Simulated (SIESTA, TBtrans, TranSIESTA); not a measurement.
# Transport through carbon nanotube (4, 4); one vacancy, unrelaxed, part 2 of 3

Aim: the current through carbon nanotube (4, 4); one vacancy, unrelaxed as the bias grows, with the potential solved under bias. The current runs along the third cell vector; the first and last atoms are layers of the leads.

SIESTA 5.4.2, TranSIESTA 5.4.2 and TBtrans 5.4.2; PBEsol, numerical atomic orbitals (SZ), PseudoDojo norm-conserving files converted to PSML; Green functions with half-infinite leads (the session's first sound run).

So far. Step 2 (Bulk run of the lead): SIESTA lists orbital radii in bohr. The longest on the lead's atoms, 5.41 bohr, is 2.86 Å, so two such orbitals overlap up to 5.73 Å; the nearest atoms of layers two apart are 8.64 Å apart. The projectors of the pseudopotentials let the Hamiltonian reach a little farther than the overlap. Step 3 (The junction at zero bias, case first run): The open region is not held to a fixed charge; it ends 0.0047 electron under neutrality, which is small.

### Step 4. T(E) at 0 V, case first run

This step: PBEsol, numerical atomic orbitals (SZ), PseudoDojo norm-conserving files converted to PSML; open system by non-equilibrium Green functions (TBtrans 5.4.2).

With the Hamiltonian fixed, the transmission follows on an energy grid along the real axis; no further self-consistency is needed.

The input, TBT.fdf:

```
TS.Voltage 0 eV
%block TBT.k
  1 0 0 0.0
  0 1 0 0.0
  0 0 1 0.0
%endblock TBT.k
%block TBT.Contour.line
  from -2.0125 eV to 2.0125 eV
  delta 0.025 eV
  method mid-rule
%endblock TBT.Contour.line
TBT.T.Bulk true
TBT.DOS.Gf true
TBT.T.Eig 3
TBT.Elecs.Eta 0.0001 eV
TBT.DOS.A true
TBT.Current.Orb true
%include DEV.fdf
```

Command:

```
OMP_NUM_THREADS=1 mpirun -n 4 tbtrans TBT.fdf > main.tbt0.out
```

Output:

```text
[set-up: chosen lines alone; mixer, timer, moment and ruler lines and repeats of a warning are left out throughout]
                           *  WELCOME TO TBtrans  *
reinit: Reading from file TBT.fdf
reinit: System Label: DEV
tbt: Number of transport k-points = 1
tbt: Electronic temperature (reference)             =  300.0000 K
tbt: No applied bias
tbt:           >> Electrodes <<
tbt: >> Left
tbt:   Chemical shift                               =    0.000000 eV
tbt:   Electronic temperature                       =  300.000000 K
tbt:   Electrode self-energy imaginary Eta          =  0.1000E-03 eV
tbt: >> Right
tbt:   Chemical shift                               =    0.000000 eV
tbt:   Electronic temperature                       =  300.000000 K
tbt:   Electrode self-energy imaginary Eta          =  0.1000E-03 eV
ts:              >> TBtrans contour <<
 Left principal cell is perfect!
 Right principal cell is perfect!
Region (63): [A]-device
  [ 49 -- 111 ]
  [ 1 -- 48 ]
  [ 49 -- 80 ]
  [ 112 -- 159 ]
  [ 81 -- 111 ]
Region (3): [TRI] device region
tbt: [memory] sum of electrode and sparse: 5.976 MB
tbt: Estimated file size of DEV.TBT_UP.nc: 23.279 MB
[...]
Currents (ensure entire Fermi function window):
Left -> Right, V [V] / I [A]:  0.00000     V /  0.00000     A
Left -> Right, V [V] / P [W]:  0.00000     V /  0.00000     W
[...]
tbt: Estimated file size of DEV.TBT_DN.nc: 23.279 MB
[...]
Currents (ensure entire Fermi function window):
Left -> Right, V [V] / I [A]:  0.00000     V /  0.00000     A
Left -> Right, V [V] / P [W]:  0.00000     V /  0.00000     W
```

Run time: 34 s. Hardware: 4 MPI ranks of Intel Xeon Platinum 8375C at 2.90GHz (Ice Lake), shared host; peak memory 0.26 GiB.

This step gave:

```
transmission of spin up   : 1.275
transmission of spin down : 1.285
open channels, spin up    : 1.999
open channels, spin down  : 1.999
conductance               : 1.221 G₀
thermopower               : 8.369 μV/K
```

Each spin. The transmission by energy, zero at the Fermi level:

```csv
energy (eV),up,down
-2.0000,3.93,3.93
-1.7500,1.06,1.06
-1.5750,1.66,1.66
-1.5000,1.65,1.64
-1.2500,1.49,1.48
-1.0000,1.30,1.30
-0.7500,1.10,1.10
-0.5000,0.985,0.984
-0.2500,1.08,1.08
0.0000,1.28,1.28
0.2500,1.32,1.32
0.5000,1.64,1.64
0.7500,1.79,1.79
1.0000,1.88,1.88
1.2500,1.94,1.94
1.5000,6.14,6.13
1.6500,6.43,6.43
1.7500,5.81,5.81
2.0000,5.79,5.79
```

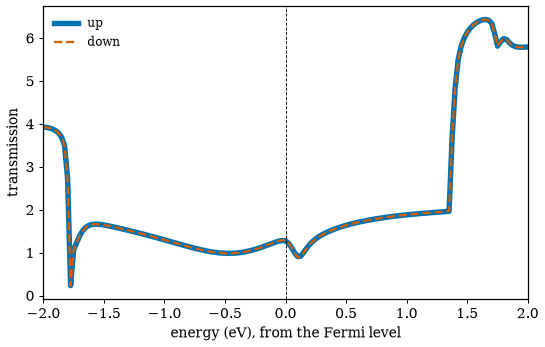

Transmission against energy.

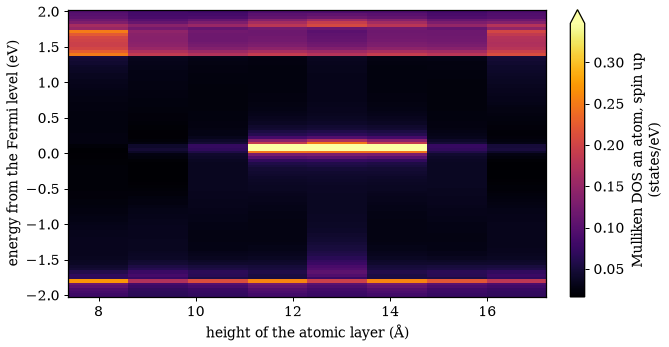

Mulliken DOS an atom, spin up over height of the atomic layer and energy from the Fermi level.

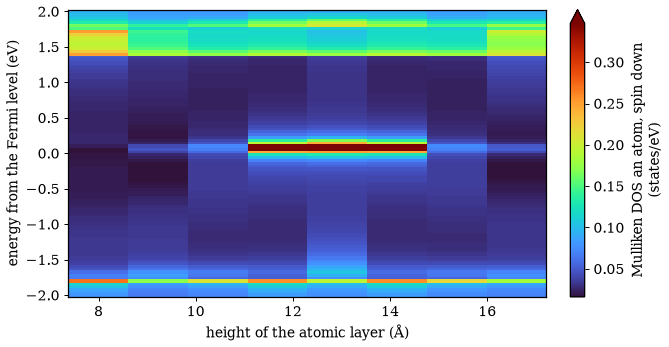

Mulliken DOS an atom, spin down over height of the atomic layer and energy from the Fermi level.

Each spin. Table of open channels of the lead, up = down by energy, zero at the Fermi level:

```csv
energy (eV),"open channels of the lead, up = down"
-2.000,5.00
-1.800,4.98
-1.600,2.00
-1.400,2.00
-1.200,2.00
-1.000,2.00
-0.800,2.00
-0.600,2.00
-0.400,2.00
-0.200,2.00
0.000,2.00
0.200,2.00
0.400,2.00
0.600,2.00
0.800,2.00
1.000,2.00
1.200,2.00
1.400,7.99
1.600,8.00
1.800,7.00
2.000,7.00
```

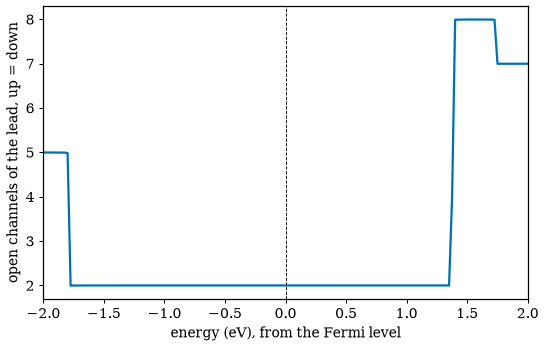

Open channels of the lead, up = down, plotted against energy.

Eigenchannel transmission against energy, zero at the Fermi level:

```csv
energy (eV),channel 1 up,channel 2 up,channel 3 up,channel 1 down,channel 2 down,channel 3 down
-2.0000,1.000,0.999,0.960,1.000,0.999,0.959
-1.7500,0.940,0.120,3.5e-6,0.940,0.119,3.5e-6
-1.5000,0.924,0.721,3.2e-9,0.923,0.721,3.2e-9
-1.2500,0.972,0.513,5.2e-10,0.971,0.513,5.2e-10
-1.0000,0.982,0.316,3.5e-10,0.981,0.316,3.5e-10
-0.7500,0.984,0.118,7.3e-10,0.984,0.118,7.2e-10
-0.5000,0.983,0.00138,6.4e-8,0.983,0.00141,6.2e-8
-0.2500,0.975,0.102,9.7e-10,0.974,0.103,9.7e-10
0.0000,0.949,0.326,7.0e-10,0.954,0.331,6.9e-10
0.2500,0.983,0.339,2.9e-10,0.982,0.336,2.9e-10
0.5000,0.999,0.638,2.2e-10,0.999,0.637,2.3e-10
0.7500,1.000,0.790,3.6e-10,1.000,0.790,3.6e-10
1.0000,1.000,0.881,1.1e-9,1.000,0.882,1.1e-9
1.2500,1.000,0.941,3.6e-8,1.000,0.941,3.6e-8
1.5000,1.000,1.000,0.998,1.000,1.000,0.998
1.7500,1.000,1.000,0.999,1.000,1.000,0.999
2.0000,1.000,1.000,0.995,1.000,1.000,0.995
```

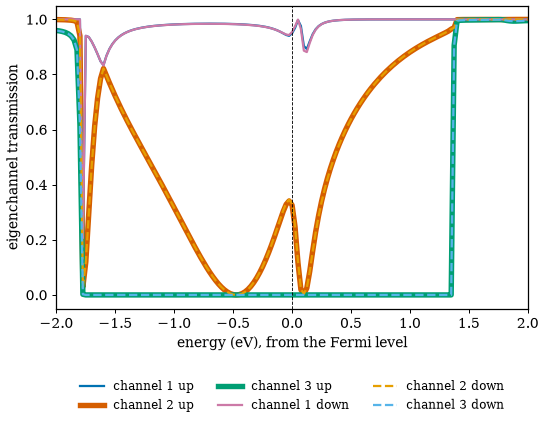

Eigenchannel transmission, plotted against energy.

The conductance is 1.22 G0. The largest eigenchannels at the Fermi level pass 0.95, 0.95, 0.33 and 0.33. By hand: With G0 = 2e²/h = 77.48 µS, G = 1.22 × 77.48 µS = 94.6 µS, a resistance of 10.6 kΩ. Mott's formula S = −(π²k²T/3e) d ln T/dE has the factor 7.33 µV/K × eV at 300 K; T(−0.05 eV) = 2.550 and T(+0.05 eV) = 2.236 give a slope of -1.32 per eV and S ≈ 9.64 µV/K, against 8.37 from the full integral. The shot noise follows from the channels: F = ΣT(1 − T)/ΣT = 0.533 / 2.56 = 0.21.

### Step 5. Self-consistent junction under bias, case first run

This step: PBEsol, numerical atomic orbitals (SZ), PseudoDojo norm-conserving files converted to PSML; open system by non-equilibrium Green functions (TranSIESTA 5.4.2).

The lower lead's level is set to -0.15 eV and the upper one's to +0.15 eV. The run starts from the density of the voltage before, since a large jump in bias often fails to converge.

The input, DEV.fdf:

```
SystemLabel DEV
NumberOfAtoms 159
NumberOfSpecies 1
%block ChemicalSpeciesLabel
  1 6 C
%endblock ChemicalSpeciesLabel
LatticeConstant 1.0 Ang
%block LatticeVectors
  13.424000 0.000000 0.000000
  0.000000 13.424000 0.000000
  0.000000 0.000000 24.595121
%endblock LatticeVectors
AtomicCoordinatesFormat Ang
%block AtomicCoordinatesAndAtomicSpecies
  4.000000 6.712000 0.614878 1
  4.363339 5.356000 0.614878 1
  5.356000 9.060661 0.614878 1
  6.712000 9.424000 0.614878 1
  6.712000 4.000000 0.614878 1
  8.068000 4.363339 0.614878 1
  9.060661 8.068000 0.614878 1
  9.424000 6.712000 0.614878 1
  4.092409 7.413918 1.844634 1
  4.794326 8.629674 1.844634 1
  4.794326 4.794326 1.844634 1
  6.010083 4.092409 1.844634 1
  7.413918 9.331591 1.844634 1
  8.629674 8.629674 1.844634 1
  8.629674 4.794326 1.844634 1
  9.331591 6.010083 1.844634 1
  4.000000 6.712000 3.074390 1
  4.363339 5.356000 3.074390 1
  5.356000 9.060661 3.074390 1
  6.712000 9.424000 3.074390 1
  6.712000 4.000000 3.074390 1
  8.068000 4.363339 3.074390 1
  9.060661 8.068000 3.074390 1
  9.424000 6.712000 3.074390 1
  4.092409 7.413918 4.304146 1
  4.794326 8.629674 4.304146 1
  4.794326 4.794326 4.304146 1
  6.010083 4.092409 4.304146 1
  7.413918 9.331591 4.304146 1
  8.629674 8.629674 4.304146 1
[... 123 atom lines left out ...]
  4.794326 4.794326 23.980243 1
  6.010083 4.092409 23.980243 1
  7.413918 9.331591 23.980243 1
  8.629674 8.629674 23.980243 1
  8.629674 4.794326 23.980243 1
  9.331591 6.010083 23.980243 1
%endblock AtomicCoordinatesAndAtomicSpecies
%block DM.InitSpin
  67 0.50
  78 0.50
  85 0.50
  91 0.50
  95 0.50
%endblock DM.InitSpin
XC.Functional GGA
XC.Authors PBEsol
PAO.BasisSize SZ
PAO.EnergyShift 0.01 Ry
PAO.SplitNorm 0.15
Mesh.Cutoff 250 Ry
ElectronicTemperature 300 K
Spin polarized
MaxSCFIterations 120
SCF.MustConverge true
SCF.DM.Tolerance 0.002
SCF.H.Tolerance 0.03 eV
TS.SCF.DM.Tolerance 0.0001
TS.SCF.H.Tolerance 3.675e-04 Ry
SCF.Mixer.Method Pulay
SCF.Mixer.Weight 0.05
SCF.Mixer.History 4
WriteMullikenPop 1
%block kgrid.MonkhorstPack
  1 0 0 0.0
  0 1 0 0.0
  0 0 4 0.0
%endblock kgrid.MonkhorstPack
%block TS.Elecs
  Left
  Right
%endblock TS.Elecs
%block TS.Elec.Left
  HS ELEC.TSHS
  DM-init bulk
  chemical-potential Left
  semi-inf-direction -A3
  electrode-position 1
  bulk true
  Eta 0.0001 eV
  Out-of-core true
  tbt.Out-of-core false
%endblock TS.Elec.Left
%block TS.Elec.Right
  HS ELEC.TSHS
  DM-init bulk
  chemical-potential Right
  semi-inf-direction +A3
  electrode-position end -1
  bulk true
  Eta 0.0001 eV
  Out-of-core true
  tbt.Out-of-core false
%endblock TS.Elec.Right
%block TS.ChemPots
  Left
  Right
%endblock TS.ChemPots
%block TS.ChemPot.Left
  mu V/2
  contour.eq
    begin
      C-Left
      T-Left
    end
%endblock TS.ChemPot.Left
%block TS.Contour.C-Left
  part circle
  from -30.0 eV + V/2 to -10 kT + V/2
  points 25
  method g-legendre
%endblock TS.Contour.C-Left
%block TS.Contour.T-Left
  part tail
  from prev to inf
  points 10
  method g-fermi
%endblock TS.Contour.T-Left
%block TS.ChemPot.Right
  mu -V/2
  contour.eq
    begin
      C-Right
      T-Right
    end
%endblock TS.ChemPot.Right
%block TS.Contour.C-Right
  part circle
  from -30.0 eV - V/2 to -10 kT - V/2
  points 25
  method g-legendre
%endblock TS.Contour.C-Right
%block TS.Contour.T-Right
  part tail
  from prev to inf
  points 10
  method g-fermi
%endblock TS.Contour.T-Right
TS.Elecs.Neglect.Principal true
TS.Contours.Eq.Pole 2.5 eV
%block TS.Contours.nEq
  neq
%endblock TS.Contours.nEq
%block TS.Contour.nEq.neq
  part line
  from -|V|/2 - 5 kT to |V|/2 + 5 kT
  delta 0.02 eV
  method mid-rule
%endblock TS.Contour.nEq.neq
SaveElectrostaticPotential true
DM.UseSaveDM true
SolutionMethod transiesta
TS.Voltage -0.3 eV
TS.SCF.dQ.Converge false
TS.Contours.nEq.Eta 0.005 eV
```

Command:

```
OMP_NUM_THREADS=1 mpirun -n 4 siesta DEV.fdf > main.scf-0.3.out
```

Output:

```text
[set-up: chosen lines alone; mixer, timer, moment and ruler lines and repeats of a warning are left out throughout]
                           *  WELCOME TO SIESTA  *
reinit: Reading from file DEV.fdf
reinit: System Label: DEV
# WARNING: This information might be incomplete!
siesta: System type = chain
initatomlists: Number of atoms, orbitals, and projectors:    159   636  1272
redata: Spin configuration                          = collinear
redata: Mesh Cutoff                                 =   250.0000 Ry
redata: Max. number of SCF Iter                     =      120
Total number of electrons:   636.000000
siesta: k-grid: Number of k-points = 3
ts: Voltage                                         =   -0.3000 Volts
ts: Electronic temperature                          =  300.000000 K
ts: Solution method                                 =    BTD
ts:           >> Electrodes <<
ts: >> Left
ts:   Semi-infinite direction for electrode         = negative wrt. E3
ts:   Chemical shift                                =   -0.150000 eV
ts:   Electronic temperature                        =  300.000000 K
ts:   Bulk H, S in electrode region                 =    T
ts: >> Right
ts:   Semi-infinite direction for electrode         = positive wrt. E3
ts:   Chemical shift                                =    0.150000 eV
ts:   Electronic temperature                        =  300.000000 K
ts:   Bulk H, S in electrode region                 =    T
ts:            >> Residual contour <<
ts:    Number of poles                              =   16
ts:    Number of poles                              =   16
ts:          >> Equilibrium contour <<
ts:         >> non-Equilibrium contour <<
 Left principal cell is perfect!
 Right principal cell is perfect!
Attempting to read DM, EDM from TSDE file... Succeeded...
                     *  WELCOME TO TRANSIESTA  *
InitMesh: MESH = 128 x 128 x 240 = 3932160
InitMesh: Mesh cutoff (required, used) =   250.000   251.280 Ry
[...]
transiesta: Charge distribution, target =    636.00000
Total charge                  [Q]  :    317.99711    317.99819    635.99530
Device                        [D]  :    123.97296    123.97396
Left                          [E1] :    93.96210     93.96210
Left                 / device [C1] :     2.02817      2.02820
Right                         [E2] :    93.96210     93.96210
Right                / device [C2] :     2.03388      2.03395
Other                         [O]  :      2.03790      2.03790
Excess charge                [dQ]  : -4.69653E-03
ts-q:         D        E1        C1        E2        C2         dQ    Qup-Qdn
ts-q:   248.586   187.924     3.988   187.924     4.116  0.615E+00 -0.843E-02
[...]
iscf     Eharris(eV)        E_KS(eV)     FreeEng(eV)     dDmax    Ef(eV) dHmax(eV)
ts-scf:    1   -35162.852666   -35162.401671   -35162.401671  0.073939 -6.655023  5.225208
ts-q:   246.836   187.924     3.988   187.924     4.083 -0.117E+01 -0.135E-02
ts-scf:    2   -35123.953797   -35148.202792   -35148.202792  0.143581 -6.655023  7.428331
[... further lines left out ...]
ts-scf:  118   -35159.915048   -35159.915845   -35159.915845  0.001161 -6.655023  0.023296
ts-q:   247.953   187.924     4.030   187.924     4.087 -0.538E-02 -0.189E-01
ts-scf:  119   -35159.917479   -35159.916627   -35159.916627  0.002185 -6.655023  0.020721
ts-q:   247.953   187.924     4.030   187.924     4.087 -0.535E-02 -0.173E-01
ts-scf:  120   -35159.917290   -35159.916956   -35159.916956  0.000382 -6.655023  0.021094
SCF_NOT_CONV: SCF did not converge in maximum number of steps (required).
[...]
Stopping Program from Node:    2
```

Elapsed: 7.4 min, on 4 MPI ranks; peak memory 1.5 GiB.

The run stopped without converging, so none of its numbers is a property of the system.

Under bias the cycle did not settle; smaller steps in voltage or gentler mixing are the usual cure. The sweep ends here.

### Step 6. The junction at zero bias: mesh = 450

Changed here: mesh cutoff 450 Ry. The real-space mesh must resolve the hardest pseudopotential. The electrode was run again at this level first.

DEV.fdf, as its differences from that of step 5:

```diff
@@ -64,6 +64,6 @@
 PAO.SplitNorm 0.15
-Mesh.Cutoff 250 Ry
+Mesh.Cutoff 450 Ry
 ElectronicTemperature 300 K
 Spin polarized
-MaxSCFIterations 120
+MaxSCFIterations 200
 SCF.MustConverge true
@@ -72,6 +72,6 @@
 TS.SCF.DM.Tolerance 0.0001
-TS.SCF.H.Tolerance 3.675e-04 Ry
+TS.SCF.H.Tolerance 2.205e-04 Ry
 SCF.Mixer.Method Pulay
 SCF.Mixer.Weight 0.05
-SCF.Mixer.History 4
+SCF.Mixer.History 10
 WriteMullikenPop 1
@@ -166,3 +166,3 @@
 SolutionMethod transiesta
-TS.Voltage -0.3 eV
+TS.Voltage 0 eV
 TS.SCF.dQ.Converge false
```

Command:

```
OMP_NUM_THREADS=1 mpirun -n 4 siesta DEV.fdf > main.v0.scf0.out
```

Output:

```text
[...]
initatomlists: Number of atoms, orbitals, and projectors:    159   636  1272
siesta: k-grid: Number of k-points = 3
ts: Voltage                                         =    0.0000 Volts
Attempting to read DM, EDM from TSDE file... Failed...
Attempting to read DM from file... Failed...
InitMesh: MESH = 180 x 180 x 320 = 10368000
[...]
iscf     Eharris(eV)        E_KS(eV)     FreeEng(eV)     dDmax    Ef(eV) dHmax(eV)
[...]
ts-scf:   72   -35160.052602   -35160.051571   -35160.051571  0.000158 -6.656079  0.004127
ts-q:   247.947   187.924     4.056   187.924     4.068 -0.492E-02  0.295E-02
ts-scf:   73   -35160.058221   -35160.054888   -35160.054888  0.000431 -6.656079  0.004867
ts-q:   247.946   187.924     4.056   187.924     4.068 -0.542E-02  0.121E-02
ts-scf:   74   -35160.048236   -35160.051569   -35160.051569  0.000307 -6.656079  0.003763
ts-q:   247.946   187.924     4.056   187.924     4.068 -0.542E-02  0.122E-02
ts-scf:   75   -3
[...]
dhscf: Vacuum level (max, mean) =    0.515644    0.406353 eV
Job completed
```

Elapsed: 16 min, on 4 MPI ranks; peak memory 2.9 GiB.

Numbers from this step:

```yaml
excess_charge_of_the_open_region: -0.0053 e
```

Mulliken moment by element, in μB:

```csv
element,atoms,mean,spread (r.m.s.),least,largest
C,159,0.0000,0.0005,-0.0040,0.0030
```

The atoms farthest from the mean of their element:

```csv
atom,"x, y, z (Å)",Mulliken moment (μB)
C92,"7.41, 9.33, 14.14",-0.0040
C77,"7.41, 9.33, 11.68",0.0030
C61,"7.41, 9.33, 9.22",0.0010
C85,"8.07, 4.36, 12.91",0.0010
C76,"6.01, 4.09, 11.68",0.0010
C91,"6.01, 4.09, 14.14",0.0010
C93,"8.63, 4.79, 14.14",-0.0010
C75,"4.79, 8.63, 11.68",-0.0010
```

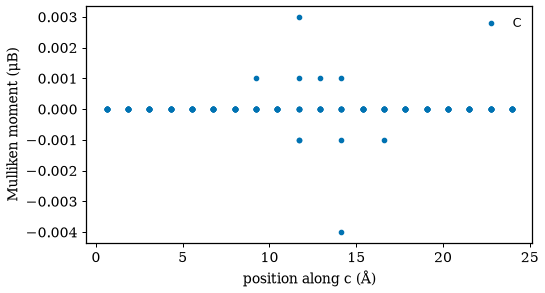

Mulliken moment along the cell.

The open region is not held to a fixed charge; it ends 0.0053 electron under neutrality, which is small. The largest force on an atom between the electrode layers and over 3 Å from them is 3.8 eV/Å, so this geometry lies far from its minimum at this level.

### Step 7. Transmission at zero bias: mesh = 450

This step: PBEsol, numerical atomic orbitals (SZ), PseudoDojo norm-conserving files converted to PSML; open system by non-equilibrium Green functions (TBtrans 5.4.2).

TBT.fdf is that of step 4.

Command:

```
OMP_NUM_THREADS=1 mpirun -n 4 tbtrans TBT.fdf > main.v0.tbt0.out
```

Output:

```text
[set-up: chosen lines alone; mixer, timer, moment and ruler lines and repeats of a warning are left out throughout]
                           *  WELCOME TO TBtrans  *
reinit: Reading from file TBT.fdf
reinit: System Label: DEV
tbt: Number of transport k-points = 1
tbt: Electronic temperature (reference)             =  300.0000 K
tbt: No applied bias
tbt:           >> Electrodes <<
tbt: >> Left
tbt:   Chemical shift                               =    0.000000 eV
tbt:   Electronic temperature                       =  300.000000 K
[...]
Right principal cell is perfect!
Region (63): [A]-device
  [ 49 -- 111 ]
  [ 1 -- 48 ]
  [ 49 -- 80 ]
  [ 112 -- 159 ]
  [ 81 -- 111 ]
Region (3): [TRI] device region
tbt: [memory] sum of electrode and sparse: 5.976 MB
tbt: Estimated file size of DEV.TBT_UP.nc: 23.279 MB
[...]
Currents (ensure entire Fermi function window):
Left -> Right, V [V] / I [A]:  0.00000     V /  0.00000     A
Left -> Right, V [V] / P [W]:  0.00000     V /  0.00000     W
[...]
tbt: Estimated file size of DEV.TBT_DN.nc: 23.279 MB
[...]
Currents (ensure entire Fermi function window):
Left -> Right, V [V] / I [A]:  0.00000     V /  0.00000     A
Left -> Right, V [V] / P [W]:  0.00000     V /  0.00000     W
```

It took 37 s on 4 MPI ranks; peak memory 0.26 GiB.

Numbers from this step:

```
transmission of spin up   : 1.278
transmission of spin down : 1.277
conductance               : 1.220 G₀
thermopower               : 8.383 μV/K
```

Each spin. Table of transmission by energy, zero at the Fermi level:

```csv
energy (eV),up,down
-2.0000,3.93,3.93
-1.7500,1.06,1.06
-1.5750,1.66,1.66
-1.5000,1.64,1.64
-1.2500,1.49,1.48
-1.0000,1.30,1.30
-0.7500,1.10,1.10
-0.5000,0.985,0.984
-0.2500,1.08,1.08
0.0000,1.28,1.28
0.2500,1.32,1.32
0.5000,1.64,1.64
0.7500,1.79,1.79
1.0000,1.88,1.88
1.2500,1.94,1.94
1.5000,6.13,6.13
1.6500,6.43,6.43
1.7500,5.81,5.81
2.0000,5.79,5.79
```

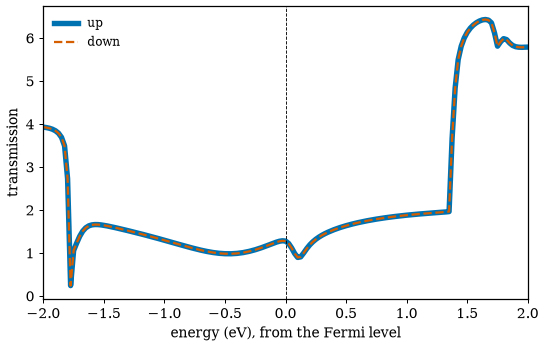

Transmission, plotted against energy.

The conductance is 1.22 G0, within 0.5 % of that of the case first run. The largest eigenchannels at the Fermi level pass 0.95, 0.95, 0.33 and 0.33. By hand: Mott's formula S = −(π²k²T/3e) d ln T/dE has the factor 7.33 µV/K × eV at 300 K; T(−0.05 eV) = 2.549 and T(+0.05 eV) = 2.235 give a slope of -1.32 per eV and S ≈ 9.65 µV/K, against 8.38 from the full integral.

(Continued in part 3 of 3.)

[Logs are printed without paths, hosts, clocks, repeated set-up lines and the standing remarks that a program may print on its own settings, such as how far it seeks lower states.]

[Hosts, paths, dates, database ids (printed as entryN), source tags and the programs' standing remarks are cut or masked in the printed files.]

[The hand estimate by Mott's formula is printed only where it lies within 25 % of the full integral.]
